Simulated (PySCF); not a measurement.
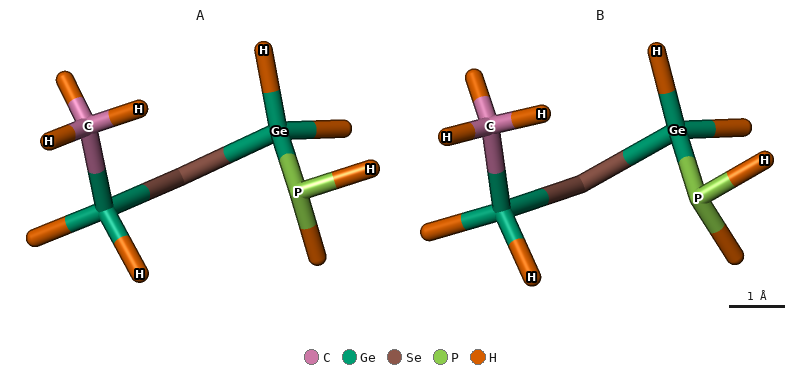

Two geometries of CH9Ge2PSe, drawn at one scale. One is the start of a relaxation, the other its converged end. A stick model, seen face on.

Method: PBE0-D3(BJ)/def2-SVP geometry optimisation, gas phase (PySCF 2.14.0, density-fitted response routines). 

Q: Which geometry has the lower energy?

A: Structure B is the relaxed one. The start comes from GFN2-xTB. After 13 geometry steps the energy has fallen by 2.83 kcal/mol. The largest force component goes from 1 to 0.01 eV/Å. The forces were under the threshold at step 3 (counted from 0), but the run went on from there. The largest move after the best rigid fit is that of an H atom, 0.35 Å. By element the largest moves are H 0.35 Å, P 0.15 Å, Se 0.13 Å, Ge 0.07 Å, C 0.05 Å. Near-neighbour distances that change, for instance: H–P 1.388 → 1.430 Å, Ge–H 1.510 → 1.541 Å, C–Ge 1.972 → 1.948 Å, Ge–Se 2.349 → 2.370 Å. Bond angles that change, for instance: H–Ge–H 103.7° → 109.6°, Se–Ge–P 114.5° → 109.4°, Se–Ge–H 108.2° → 110.9°. The run took about 5 core-minutes on a shared host.
